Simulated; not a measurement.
System: Bi2O, space group I4/mmm (No. 139), 3 atoms in the cell.

Space group I4/mmm (No. 139). a = 3.315 Å, b = 3.315 Å, c = 11.778 Å, α = 90.00°, β = 90.00°, γ = 90.00°
```
atom  site  symmetry       x       y       z
  Bi    4e       4mm  0.0000  0.0000  0.3656
   O    2a     4/mmm  0.0000  0.0000  0.0000
```

Computed with an electronic-structure code: DFT PBE, scalar-relativistic, plane waves, PAW, no spin polarisation, 20×20×20 k mesh, 420 eV cutoff, Gaussian smearing of 0.1 eV.

Predict the main features of the band structure and density of states. The path is Γ–X–P–N–Γ–M–S|S0–Γ|X–R|G–M.

A metal: bands cross the Fermi level along this path. The density of states at the Fermi level is about 1.3 per eV and cell (mean within 0.25 eV), or 0.42 per atom. By projected weight, the states within 0.3 eV of the Fermi level are Bi 6p (70 %) and O 2p (25 %).

The structure is an invented one, so it need not be a known or stable phase. Spin-orbit coupling is left out, which matters for Bi.

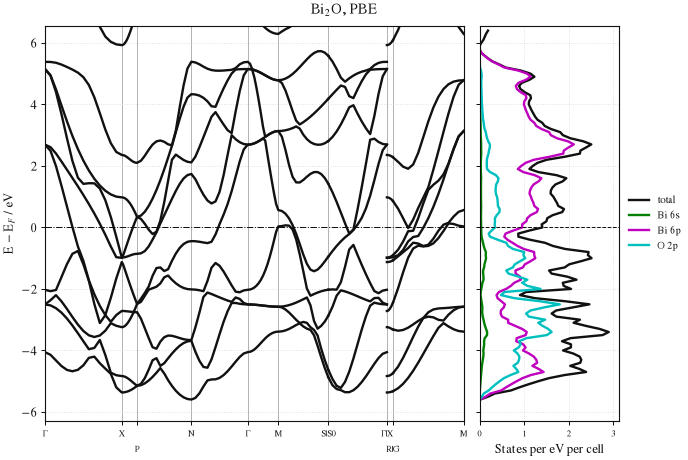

Band structure and density of states. Energies are counted from the Fermi level. The partial curves are projected on Löwdin-orthogonalised atomic shells.

Timing: the PBE single point behind this (3 atoms in its input) took 2.4 min on one thread of Intel Xeon at 2.7 GHz, with a peak memory of 1.3 GiB. Launch command: `dft run input.yaml --threads 1 --pin off --max-ram 2560MiB --backend cpu --events-out ev --progress --plain --runs-dir out`. The host was shared with other jobs. The program was a development build.
